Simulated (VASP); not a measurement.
# Electron bands of F-terminated C(111), by element

F-terminated C(111) as a slab 11 Å thick, a = 2.527 Å in the plane. Computed with PBE in VASP (a plane-wave cutoff of 440 eV and 12 × 12 × 1 k-points). The size of the dots shows how much of each state lies on each element, as shares of the weight projected on atoms.

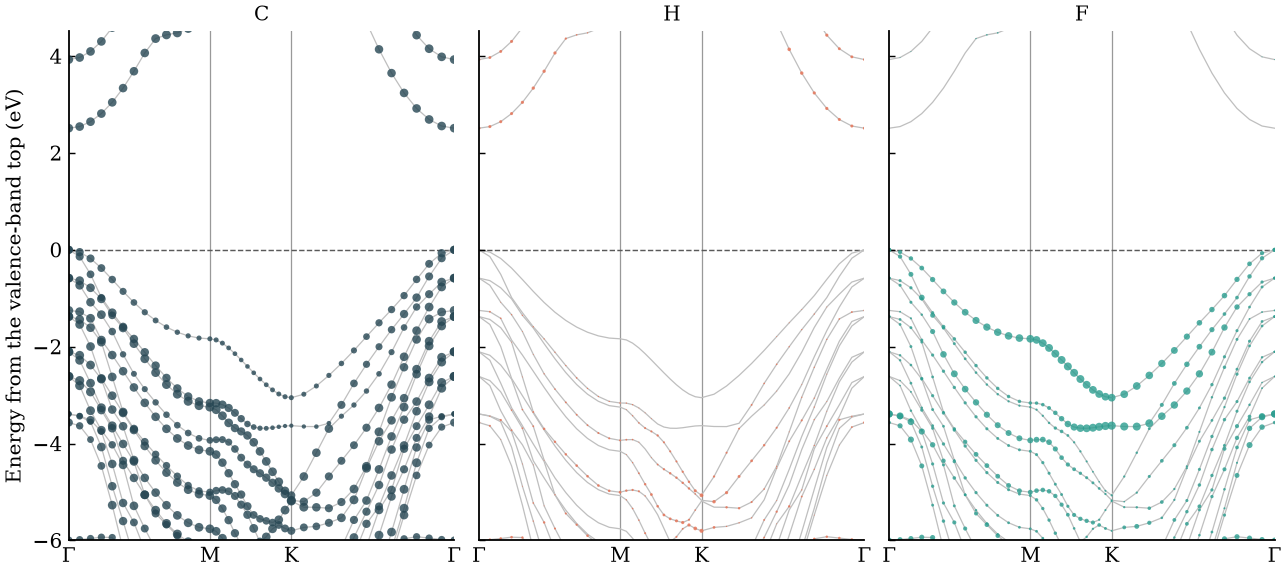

At the valence-band top, at Γ, 80 % of the weight lies on C and 20 % on F. At the conduction-band bottom, at Γ, 89 % of the weight lies on C and 11 % on H. Both band edges lie at Γ on this path. The smallest gap on the path, 2.51 eV, is a vertical one to within 0.01 eV. A slab this thin needn't have the gap of the bulk.

Run time: 42 s on 4 MPI ranks of AMD EPYC 7R43 (Zen 3), shared host (VASP, SCF and bands, PBE, HC10F, 12 atoms, k-mesh 12×12×1, cutoff 440 eV).
